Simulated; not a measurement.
# The potential across six layers of bismuthene

Six layers of bismuthene between vacuum on both sides (LDA, 12 × 12 k-points in the plane). The curve is the electrostatic potential energy of an electron, averaged over planes parallel to the surface; zero is the Fermi level.

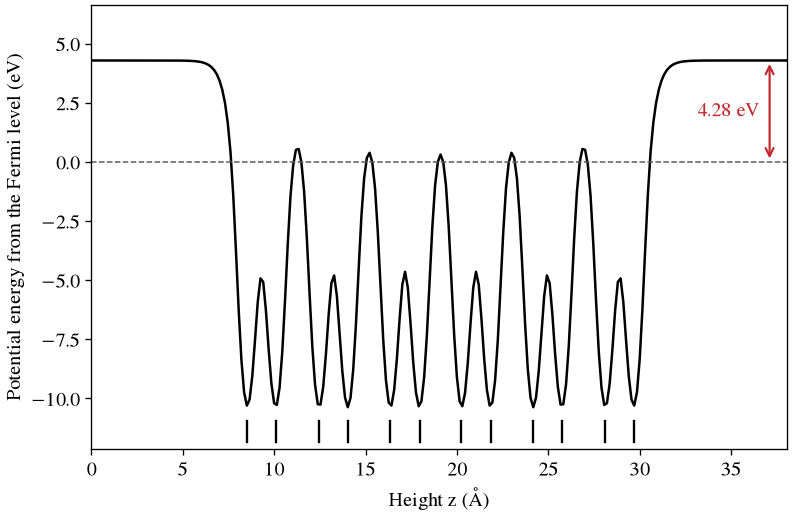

Away from the layers the potential is flat, and its height above the Fermi level is the work function: 4.28 eV on both faces. The ticks at the foot mark the 12 atomic layers, 21.2 Å from the first to the last. Near the atoms the curve depends on how their cores are smoothed; only its flat parts count here. Whether such a sheet can be made isn't tested here.

Unless a measurement is named, the values are calculated.

Measured cost: 4.4 min on 4 threads of Arm Neoverse V2, shared host (SCF, bands and DOS, LDA, Bi, 12 atoms, k-mesh 12×12×1, cutoff 420 eV).
